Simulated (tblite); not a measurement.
**C$_{4}$H$_{10}$O$_{2}$Si$_{2}$: geometry relaxation (part 1 of 2)**

System: C$_{4}$H$_{10}$O$_{2}$Si$_{2}$.
Method: GFN2-xTB geometry optimisation, gas phase (tblite 0.8.0).

It belongs to a series of runs on one base structure; here: terminal C group replaced by H.

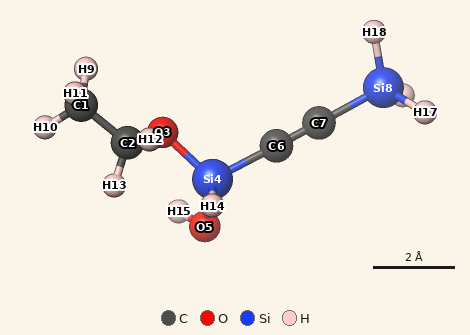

Figure 1. The input geometry (ball-and-stick view, seen at a tilt; atoms are numbered from 1 in the order of the input). Bond lengths as drawn: C–C 1.21 to 1.49 Å, C–H 1.11 to 1.14 Å, C–O 1.40 Å, C–Si 1.81 to 1.84 Å, H–O 1.00 Å, H–Si 1.44 to 1.49 Å and O–Si 1.70 to 1.71 Å.

Input file
```
{"job": {"kind": "relax", "xc": "GFN2-xTB", "basis": "xTB"}, "charge": 0, "multiplicity": 1}
C     -3.365300     0.877300    -0.090100
C     -2.285300    -0.142000    -0.075100
O     -1.119100     0.227400    -0.752400
Si    -0.010000    -1.056200    -0.620700
O      0.128100    -1.914200    -2.098600
C      1.619200    -0.377500    -0.210500
C      2.704300     0.089200     0.065100
Si     4.349300     0.810700     0.484200
H     -3.013100     1.878100    -0.451100
H     -4.134300     0.523700    -0.826900
H     -3.823900     0.952800     0.918400
H     -2.059700    -0.335200     1.021700
H     -2.620100    -1.112200    -0.517100
H     -0.456600    -1.971500     0.470800
H     -0.273300    -1.335400    -2.807600
H      5.216500     0.861600    -0.702400
H      5.044000    -0.084200     1.427000
H      4.090800     2.113900     1.050400
```

The first line tells a small driver script what to run in tblite; the rest is the geometry in Å.

Machine: 1 CPU thread, shared host.

Run as:
```bash
OMP_NUM_THREADS=1 python <driver script> task.json out
```

What the program printed
```
step      E/eV     max force
  0    -687.05105    2.568
  1    -687.29784    2.206
  2    -687.28775    4.082
  3    -687.42803    0.768
  4    -687.45730    0.574
  5    -687.49539    0.858
  6    -687.52056    0.484
  7    -687.55550    0.514
  8    -687.58315    0.442
  9    -687.60614    0.468
 10    -687.62773    0.365
 11    -687.64985    0.391
 12    -687.67209    0.466
 13    -687.69270    0.402
 14    -687.70902    0.245
 15    -687.72187    0.250
 16    -687.73317    0.265
 17    -687.74290    0.224
 18    -687.75052    0.157
 19    -687.75629    0.177
 20    -687.76203    0.183
 21    -687.76889    0.203
 22    -687.77564    0.204
 23    -687.78122    0.180
 24    -687.78618    0.185
 25    -687.79187    0.207
 26    -687.79879    0.198
 27    -687.80554    0.192
 28    -687.81090    0.193
 29    -687.81576    0.175
 30    -687.82186    0.247
 31    -687.82863    0.222
 32    -687.83358    0.126
 33    -687.83633    0.096
 34    -687.83885    0.127
 35    -687.84210    0.140
 36    -687.84548    0.151
 37    -687.84873    0.177
 38    -687.85192    0.157
 39    -687.85501    0.146
 40    -687.85997    0.188
 41    -687.86562    0.203
 42    -687.87110    0.232
 43    -687.87623    0.205
 44    -687.88236    0.175
 45    -687.88791    0.316
 46    -687.89466    0.201
 47    -687.89939    0.142
 48    -687.90354    0.119
 49    -687.90707    0.185
 50    -687.91092    0.150
 51    -687.91335    0.128
 52    -687.91535    0.108
 53    -687.91772    0.122
 54    -687.92057    0.128
 55    -687.92309    0.122
 56    -687.92498    0.116
 57    -687.92648    0.097
 58    -687.92824    0.092
 59    -687.92971    0.087
 60    -687.93053    0.056
 61    -687.93098    0.053
 62    -687.93147    0.057
 63    -687.93217    0.078
 64    -687.93302    0.085
 65    -687.93385    0.080
 66    -687.93463    0.078
 67    -687.93555    0.095
 68    -687.93688    0.127
 69    -687.93889    0.152
 70    -687.94168    0.144
 71    -687.94487    0.147
 72    -687.94791    0.178
 73    -687.95058    0.160
 74    -687.95355    0.185
 75    -687.95695    0.147
 76    -687.96210    0.187
 77    -687.96421    0.150
 78    -687.96752    0.150
 79    -687.97192    0.319
 80    -687.97722    0.163
 81    -687.98240    0.127
 82    -687.98883    0.245
 83    -687.99148    0.107
 84    -687.99342    0.086
 85    -687.99472    0.144
 86    -687.99629    0.109
 87    -687.99744    0.071
 88    -687.99875    0.086
 89    -688.00000    0.131
 90    -688.00108    0.091
 91    -688.00216    0.104
 92    -688.00292    0.066
 93    -688.00364    0.057
 94    -688.00440    0.083
 95    -688.00536    0.113
 96    -688.00653    0.103
 97    -688.00778    0.091
 98    -688.00887    0.093
 99    -688.00928    0.113
100    -688.01000    0.174
101    -688.01099    0.080
102    -688.01171    0.060
103    -688.01254    0.074
104    -688.01300    0.067
105    -688.01363    0.070
106    -688.01435    0.061
107    -688.01530    0.068
108    -688.01632    0.107
109    -688.01715    0.078
110    -688.01792    0.065
111    -688.01866    0.079
112    -688.01942    0.070
113    -688.02028    0.052
114    -688.02079    0.060
115    -688.02125    0.055
116    -688.02168    0.055
117    -688.02229    0.072
118    -688.02302    0.065
119    -688.02370    0.051
120    -688.02415    0.043
121    -688.02444    0.029
122    -688.02465    0.033
123    -688.02480    0.035
124    -688.02493    0.026
125    -688.02504    0.026
126    -688.02515    0.028
127    -688.02525    0.025
128    -688.02533    0.021
129    -688.02538    0.013
130    -688.02542    0.012
131    -688.02545    0.013
132    -688.02549    0.018
133    -688.02555    0.021
134    -688.02563    0.030
135    -688.02571    0.028
136    -688.02577    0.019
137    -688.02580    0.010
138    -688.02582    0.008
```

Trajectory as extended XYZ (Å, eV, eV/Å), 12 of the 139 frames kept, from step=0 to step=138
```
18
Properties=species:S:1:pos:R:3:forces:R:3 step=0 energy=-687.05105
C    -3.3653    0.8773   -0.0901   -1.5490   0.9640  -0.9750
C    -2.2853   -0.1420   -0.0751    0.2680  -1.0720   1.1780
O    -1.1191    0.2274   -0.7524    0.9980  -1.3930   0.3060
Si   -0.0100   -1.0562   -0.6207   -0.5780  -0.6420  -1.3330
O     0.1281   -1.9142   -2.0986   -1.1870   2.2270   0.4740
C     1.6192   -0.3775   -0.2105    1.0320   0.6300   0.2460
C     2.7043    0.0892    0.0651   -0.3070  -0.1900  -0.1250
Si    4.3493    0.8107    0.4842    0.3970  -0.4940  -0.0970
H    -3.0131    1.8781   -0.4511   -0.1900  -0.9020   0.5390
H    -4.1343    0.5237   -0.8269    0.3420   0.6370   0.7040
H    -3.8239    0.9528    0.9184    0.2030   0.1830  -0.8520
H    -2.0597   -0.3352    1.0217    0.0780  -0.0210  -0.9900
H    -2.6201   -1.1122   -0.5171   -0.1730   0.5290   0.4420
H    -0.4566   -1.9715    0.4708    0.2440   0.1760  -0.5900
H    -0.2733   -1.3354   -2.8076    0.7360  -1.1930   0.9110
H     5.2165    0.8616   -0.7024   -0.1600   0.1020  -0.0180
H     5.0440   -0.0842    1.4270   -0.1530   0.0940   0.0350
H     4.0908    2.1139    1.0504    0.0020   0.3670   0.1480
18
Properties=species:S:1:pos:R:3:forces:R:3 step=13 energy=-687.69270
C    -3.4090    0.9224   -0.1260    0.0000  -0.0230  -0.1530
C    -2.3990   -0.2089    0.0289    0.1290  -0.1330   0.0980
O    -1.1851    0.0494   -0.6413    0.1130  -0.1420   0.0370
Si    0.0233   -1.0649   -0.6623    0.1980  -0.0250   0.1050
O     0.0437   -1.8604   -2.0858    0.0120   0.1650  -0.0260
C     1.6662   -0.2651   -0.2506   -0.3330  -0.1160  -0.1150
C     2.7793    0.1043    0.0533    0.0730   0.1570   0.0310
Si    4.4401    0.8178    0.5078   -0.3830  -0.0760  -0.0950
H    -2.9016    1.8300   -0.4407    0.0660   0.0380   0.1940
H    -4.1453    0.6893   -0.8894   -0.0430  -0.0390  -0.0380
H    -3.9256    1.0826    0.8194    0.0550   0.0980  -0.1500
H    -2.1696   -0.3603    1.0871   -0.0020   0.0510   0.1290
H    -2.8046   -1.1563   -0.3433   -0.1470   0.0400  -0.0090
H    -0.2474   -2.1536    0.2815    0.0880   0.0650  -0.0430
H    -0.2263   -1.4259   -2.8924    0.0620  -0.0110   0.0330
H     5.2077    0.9234   -0.7438    0.0240  -0.0370   0.1630
H     5.0493   -0.0729    1.5087    0.0120   0.0970  -0.1360
H     4.1953    2.1555    1.0741    0.0750  -0.1080  -0.0270
18
Properties=species:S:1:pos:R:3:forces:R:3 step=25 energy=-687.79187
C    -3.3622    0.9514   -0.1574    0.0890  -0.0600   0.0060
C    -2.4526   -0.2500    0.1244   -0.0410  -0.0100   0.0440
O    -1.2177   -0.1229   -0.5298   -0.1190   0.0740  -0.0930
Si    0.0327   -1.1563   -0.6604   -0.0960   0.0410  -0.0340
O     0.0818   -1.8261   -2.1427    0.0280  -0.0890   0.0530
C     1.5870   -0.2096   -0.2931    0.1910   0.0270   0.0760
C     2.6817    0.2123    0.0156   -0.0280  -0.0240  -0.0110
Si    4.3637    0.8385    0.4831    0.0890   0.0130   0.0080
H    -2.7496    1.8203   -0.3809    0.0180   0.0190   0.0590
H    -4.0184    0.7662   -1.0057    0.1040  -0.0090  -0.0080
H    -3.9812    1.1680    0.7116    0.0560  -0.0290  -0.0640
H    -2.2605   -0.3389    1.1997   -0.0110   0.0710   0.0490
H    -2.9540   -1.1716   -0.1948    0.0490  -0.0320  -0.0090
H    -0.0591   -2.3003    0.2374   -0.0150  -0.0650  -0.0450
H    -0.1595   -1.3718   -2.9449    0.0060   0.0880   0.0600
H     5.2201    0.8962   -0.7144   -0.1350   0.0300   0.0510
H     5.0104   -0.0720    1.4470   -0.1680   0.0490  -0.0720
H     4.2285    2.1730    1.0901   -0.0170  -0.0930  -0.0700
18
Properties=species:S:1:pos:R:3:forces:R:3 step=38 energy=-687.85192
C    -3.2734    0.9570   -0.1722    0.0180   0.0940  -0.0390
C    -2.4438   -0.2638    0.1942   -0.0150   0.0330   0.0140
O    -1.2619   -0.2400   -0.5523   -0.0720  -0.1390   0.0020
Si    0.0144   -1.2392   -0.6394    0.0130   0.0080  -0.0140
O     0.1183   -1.8107   -2.1599   -0.0050   0.0180  -0.0240
C     1.5229   -0.2314   -0.2457   -0.0150  -0.0950  -0.0030
C     2.6048    0.2567   -0.0100    0.0060   0.0210   0.0320
Si    4.2861    0.8692    0.4416   -0.0230  -0.0010   0.0120
H    -2.6020    1.8085   -0.2379   -0.0440   0.1100   0.0490
H    -3.7438    0.8211   -1.1429   -0.0210   0.0120   0.0210
H    -4.0352    1.1561    0.5783    0.0240  -0.0650  -0.0660
H    -2.2008   -0.2465    1.2629    0.0270  -0.0170   0.0310
H    -3.0079   -1.1809   -0.0186    0.0700  -0.0220   0.0460
H    -0.0351   -2.4433    0.1831   -0.0570   0.0470  -0.0500
H    -0.0659   -1.2218   -2.8880    0.0160  -0.0510  -0.0270
H     5.1174    0.9304   -0.7628    0.0110  -0.0090  -0.0110
H     4.8023   -0.1114    1.4011    0.0840   0.0280   0.0130
H     4.1947    2.1964    1.0535   -0.0180   0.0280   0.0130
18
Properties=species:S:1:pos:R:3:forces:R:3 step=50 energy=-687.91092
C    -3.2261    0.9887   -0.1653    0.0340   0.0300   0.0340
C    -2.3953   -0.2206    0.2311    0.1140  -0.0590  -0.0110
O    -1.3442   -0.3806   -0.6783    0.0150  -0.0200  -0.0300
Si   -0.0189   -1.3230   -0.6858    0.0350   0.0310   0.0140
O     0.1776   -1.8176   -2.2230   -0.0010   0.0390   0.0550
C     1.5133   -0.3807   -0.1762   -0.1470   0.0230  -0.0220
C     2.5529    0.1941    0.0635    0.0180  -0.0460   0.0220
Si    4.2238    0.8962    0.4459   -0.0780  -0.0350  -0.0140
H    -2.6466    1.8990   -0.0415    0.0280   0.0280  -0.0260
H    -3.5119    0.8987   -1.2110   -0.0700   0.0220   0.0560
H    -4.1124    1.0479    0.4610   -0.0170   0.0020  -0.0600
H    -2.0024   -0.1077    1.2474    0.0300   0.0520   0.0310
H    -3.0215   -1.1220    0.2147    0.0180  -0.0210  -0.0200
H    -0.1887   -2.5397    0.1001    0.0610  -0.0010  -0.0440
H     0.0131   -1.2099   -2.9398   -0.0040  -0.0280   0.0000
H     5.0063    0.9669   -0.7898   -0.0050  -0.0200  -0.0430
H     4.8449   -0.0191    1.4034    0.0570  -0.0290   0.0430
H     4.1271    2.2358    1.0285   -0.0880   0.0320   0.0150
18
Properties=species:S:1:pos:R:3:forces:R:3 step=63 energy=-687.93217
C    -3.2047    1.0026   -0.1560   -0.0210   0.0230  -0.0140
C    -2.3440   -0.1941    0.2309   -0.0450   0.0410   0.0100
O    -1.3658   -0.4148   -0.7413   -0.0130   0.0180  -0.0280
Si   -0.0304   -1.3375   -0.7098    0.0070  -0.0420  -0.0320
O     0.2199   -1.8171   -2.2396   -0.0010  -0.0020  -0.0210
C     1.4625   -0.3882   -0.1358    0.0420  -0.0130  -0.0020
C     2.5302    0.1220    0.1228   -0.0130  -0.0030   0.0040
Si    4.1832    0.8761    0.4618   -0.0140   0.0360  -0.0020
H    -2.6632    1.9328   -0.0050    0.0410  -0.0140  -0.0400
H    -3.4850    0.9318   -1.2061    0.0140  -0.0330   0.0690
H    -4.1082    1.0227    0.4489    0.0350  -0.0040   0.0050
H    -1.8790   -0.0297    1.2101    0.0040   0.0130  -0.0020
H    -2.9700   -1.0929    0.3012   -0.0060  -0.0040   0.0130
H    -0.1831   -2.5741    0.0441    0.0050  -0.0250   0.0130
H     0.0206   -1.2369   -2.9691   -0.0100   0.0110  -0.0050
H     4.9218    0.9522   -0.8034   -0.0130   0.0030   0.0100
H     4.9037    0.0309    1.4180   -0.0140  -0.0030   0.0130
H     3.9826    2.2205    1.0129    0.0020  -0.0020   0.0080
```

Run time: the GFN2-xTB geometry optimisation behind this (18 atoms in its input) took 1.9 s on one thread of Arm Neoverse N1, with a peak memory of 0.18 GiB. The machine was shared, so the time is rough.
